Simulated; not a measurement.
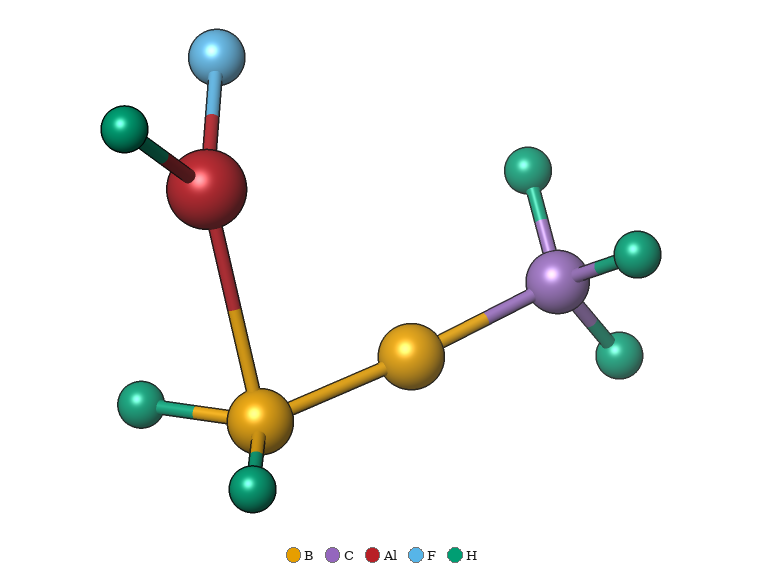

The geometry was computed by an optimisation with PBE-D4/def2-SVP. No frequency run is at hand to confirm it as a minimum. Method: RKS PBE-D4/def2-SVP.

What does the calculation give?

The species is CH6AlB2F.
- dipole moment: 2.43 D
- dispersion correction: −19.6 kJ/mol

Run time: the run behind this (11 atoms in its input) took 38 s (wall time) on 4 threads (processor not recorded). The program was a development build.
